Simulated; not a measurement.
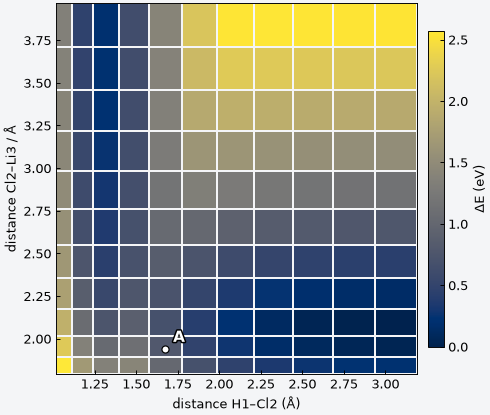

The system H + ClLi, spin multiplicity 2. Coordinates scanned: (1) distance H1–Cl2; (2) distance Cl2–Li3. Nothing is relaxed (the angle H1–Cl2–Li3 is fixed at 180 degrees). The grid has 11 × 11 points. Points are written as (first, second). All energies are given in eV relative to the lowest grid point. Energies and slopes of some neighbouring points disagree (a jump in structure or state, or too coarse a mesh). The calculation used UHF-CCSD(T), frozen core/def2-TZVPD.

The picture shows one coloured cell a grid point, the point A.

Question: Is A at rest? If not, where is it pushed?

Answer: A, at (1.672 Å, 1.940 Å), is not a stationary point. The computed force is 1.9 eV for each Å towards larger values of distance H1–Cl2 and 1.5 eV for each Å towards larger values of distance Cl2–Li3.

Run time: the CCSD(T)/def2-TZVPD run behind this (3 atoms in its input) took 30 min on one thread of Arm Neoverse V1. The host was shared, so the time is rough. The program was a development build.
